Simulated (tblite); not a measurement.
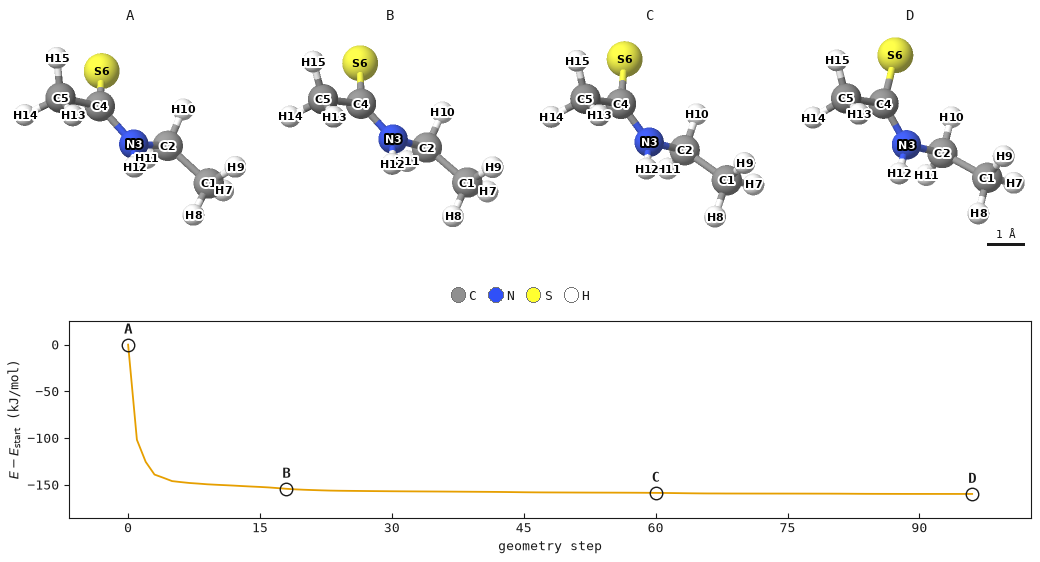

Frames of a relaxation of C4H9NS (charge +1, multiplicity 2), marked on the history of the run. The picture is a ball-and-stick view, seen from a free direction.

All numbers below come from GFN2-xTB geometry optimisation, gas phase in tblite 0.8.0. 

### Describe the path.

Over 96 geometry steps the energy falls by 159.8 kJ/mol. H12 moves most after the best rigid fit: 0.62 Å. By element the largest moves are H 0.62 Å, S 0.60 Å, C 0.33 Å, N 0.31 Å. Near-neighbour distances that change, for instance: C2–S6 2.750 → 2.996 Å, C4–S6 1.461 → 1.685 Å, N3–C4 1.404 → 1.308 Å, C5–H14 1.136 → 1.092 Å. Bond angles that change, for instance: C2–N3–C4 114.7° → 124.0°, H7–C1–H8 116.7° → 107.6°, C2–N3–H12 123.6° → 116.2°. Among other motions, groups turn about C2–N3 by about 35°, C4–C5 by about 20°. From step 0 to 18: S6 moves most (0.28 Å), energy −154.2 kJ/mol. From step 18 to 60: H9 moves most (0.32 Å), energy −4.36 kJ/mol. From step 60 to 96: S6 moves most (0.39 Å), energy −1.15 kJ/mol.

| step | E − E(0), kJ/mol |
| --- | --- |
| 0 | 0.00 |
| 1 | -101.80 |
| 2 | -125.40 |
| 3 | -139.00 |
| 4 | -142.42 |
| 5 | -146.02 |
| 6 | -147.08 |
| 7 | -148.05 |
| 8 | -148.69 |
| 9 | -149.43 |
| 10 | -149.92 |
| 15 | -152.27 |
| 19 | -154.84 |
| 24 | -156.33 |
| 28 | -156.72 |
| 33 | -157.06 |
| 37 | -157.28 |
| 42 | -157.60 |
| 46 | -158.04 |
| 51 | -158.25 |
| 55 | -158.37 |
| 60 | -158.60 |
| 64 | -159.07 |
| 69 | -159.31 |
| 73 | -159.36 |
| 78 | -159.42 |
| 82 | -159.53 |
| 87 | -159.69 |
| 91 | -159.74 |
| 96 | -159.76 |

Cost: the GFN2-xTB geometry optimisation behind this (15 atoms in its input) took 0.54 s of wall time on one thread of Arm Neoverse V1, with a peak memory of 0.17 GiB. The host was shared with other jobs, which can slow a run.
